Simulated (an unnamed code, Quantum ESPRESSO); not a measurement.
# F-SiSi-F chair, 1 layer: the energy at a withheld member of a series

Method. Quantum ESPRESSO 7.5, PBE, GBRV ultrasoft. Cell and atoms are first relaxed; each strained cell is then held and the atoms relax in it. A periodic run with 15 Å of vacuum in the starting cell gives the vacuum levels, and bands follow along a path. The series steps biaxial strain. Energies count from the lowest.

```tsv
biaxial strain	energy (eV)
-4 %	0.0936
-3 %	0.0519
-2 %	0.0228
-1 %	0.0057
0 %	0.0000
1 %	0.0049
2 %	0.0197
4 %	0.0760
```

To predict: What is the energy at 3 %?

By hand: The rows at 2 % and 4 % give a slope of (0.0760 − (0.0197))/(4 − (2)) = 0.02815, so a straight line gives 0.0479 eV. A parabola through these and the row at 1 % gives 0.0434 eV.

What the calculation gave: 0.0436 eV. The line misses by +0.0043 and the parabola by −0.0002 eV. The parabola does better.

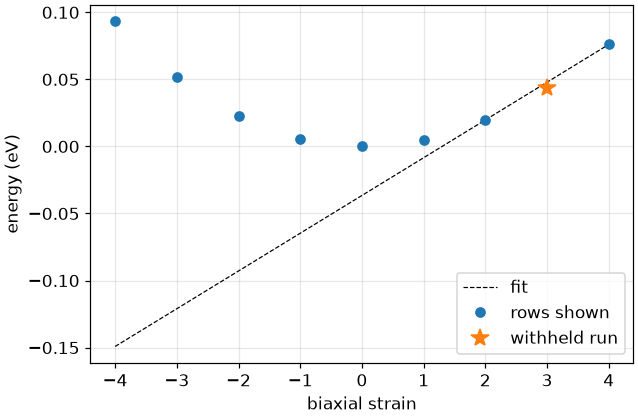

The rows shown, the fit and the withheld run.

**Limits.** Semilocal gaps are too small; the 1×1 cell can't ripple over many cells under compression as a free sheet would. No spin-orbit coupling.

Wall times in the study that this comes from, which may hold more runs than are used here (PBE, SiF, 4 atoms), all on 4 MPI ranks of Arm Neoverse V1, shared host:

| program | run | k-mesh | cutoff | runs | wall time |
| --- | --- | --- | --- | --- | --- |
| Quantum ESPRESSO's pw.x | relaxation of atoms | 12×12×1 | 50 Ry | 9 | 22 s to 1.8 min each |
| Quantum ESPRESSO's pw.x | SCF | 12×12×1 | 40 Ry | 9 | 13 to 14 s each |
| Quantum ESPRESSO's pp.x | post-processing | – | – | 9 | 0.94 to 0.97 s each |
| Quantum ESPRESSO's pw.x | bands at fixed density | – | 40 Ry | 9 | 17 to 19 s each |

Each time is that of one step. Some steps read the files of earlier runs, which need not all be listed here.

[Logs are printed without paths, hosts, clocks, repeated set-up lines and the standing remarks that a program may print on its own settings, such as how far it seeks lower states.]
